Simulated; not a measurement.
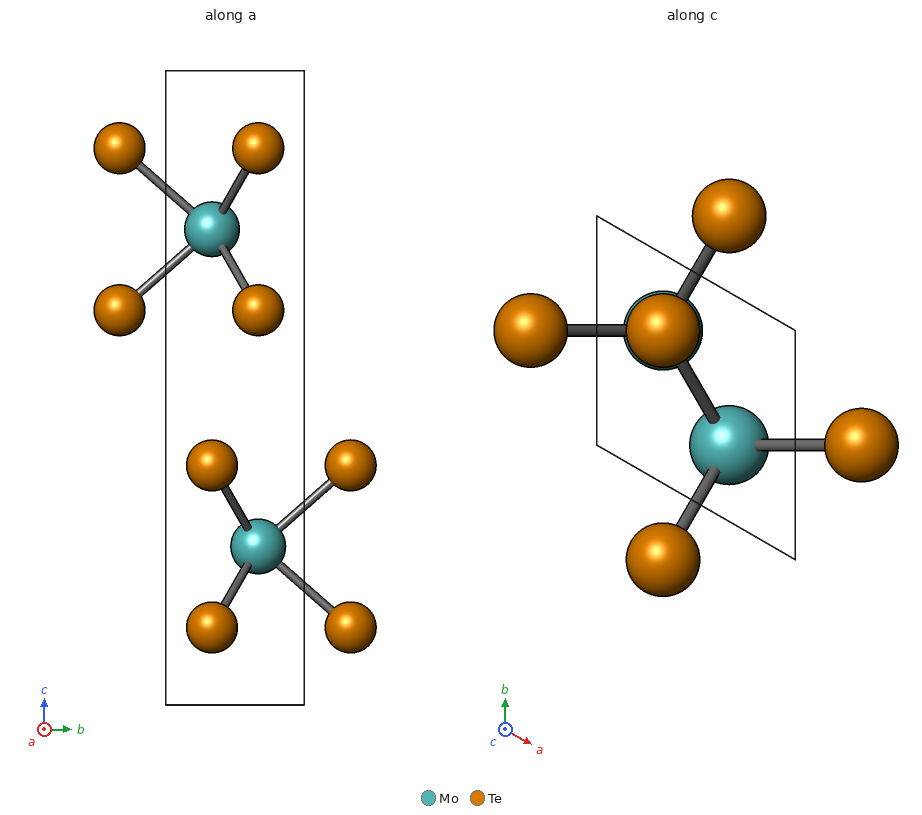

The image is a ball-and-stick drawing of a crystal, viewed along the a axis and along the c axis. Thin lines show the conventional unit cell, with boundary atoms drawn in all their periodic places. A few atoms beyond the faces are included.

Te$_{2}$Mo, space group P6_3/mmc (No. 194), a = 3.54 Å, b = 3.54 Å, c = 14.03 Å, α = 90.00°, β = 90.00°, γ = 120.00°.

Computational set-up: unnamed code, DFT, r2SCAN, plane waves, PAW, a kinetic-energy cutoff of 500 eV, Brillouin-zone sampling on a 9×9×2 mesh, no spin polarisation.

Predict the gap.

A semiconductor at this level, with a gap of 0.90 eV, indirect; the smallest direct gap is 1.07 eV.

Estimate ε∞.

ε∞ averages 15.8.

The structure was taken from a structure type filled with these elements by a generator (whether the compound takes this form wasn't checked). The cell was then strained or its atoms displaced on purpose. It went into a calculation with the program.

Timing: the run behind this (6 atoms in its input) needed 1.8 min of wall time on one NVIDIA H100 GPU, with 2 threads of AMD EPYC 7R13 (Zen 3). The host was shared, and the program was a development build.
